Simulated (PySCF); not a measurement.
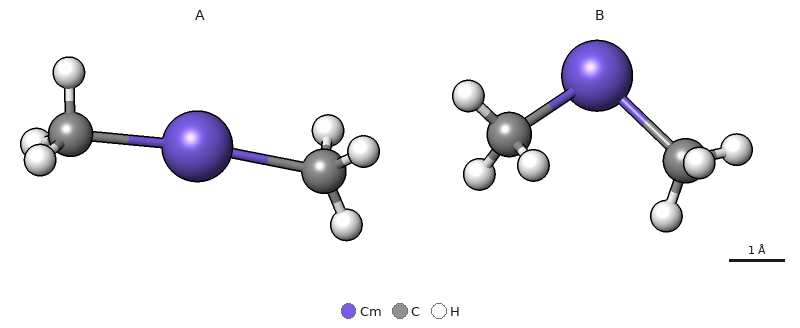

Two geometries of C2H6Cm (charge +1, multiplicity 8), drawn at one scale. One is the start of a relaxation, the other its converged end. Style: ball-and-stick. Shown at a tilt.

All numbers below come from PySCF, UKS PBE0, Cm Stuttgart RSC 1997 with ECP60, C def2-SVP, H def2-SVP; non-relativistic Hamiltonian with scalar-relativistic core potentials; density fitting. 

Q: Which geometry has the lower energy?

A: Structure B is the relaxed one. The start is a saddle point found before, displaced along its imaginary mode. The largest move after the best rigid fit is that of an H atom, 1.73 Å. By element the largest moves are H 1.73 Å, Cm 1.51 Å, C 0.74 Å. Near-neighbour distances that change, for instance: C–Cm 2.410 → 2.280 Å, C–H 1.149 → 1.106 Å, C–H 1.124 → 1.106 Å. Among the angles between lasting bonds that change: C–Cm–C 173.4° → 94.8°, Cm–C–H 129.3° → 111.3°, Cm–C–H 95.4° → 112.5°. After 41 geometry steps the energy has fallen by 1.567 eV. The largest force component goes from 0.75 to 0.015 eV/Å. The forces were under the threshold at step 37 (counted from 0), but the run went on from there.

Timing: the PySCF run behind this (9 atoms in its input) needed 5.7 min on 4 threads of Arm Neoverse V1. The host was shared, so the time is rough.
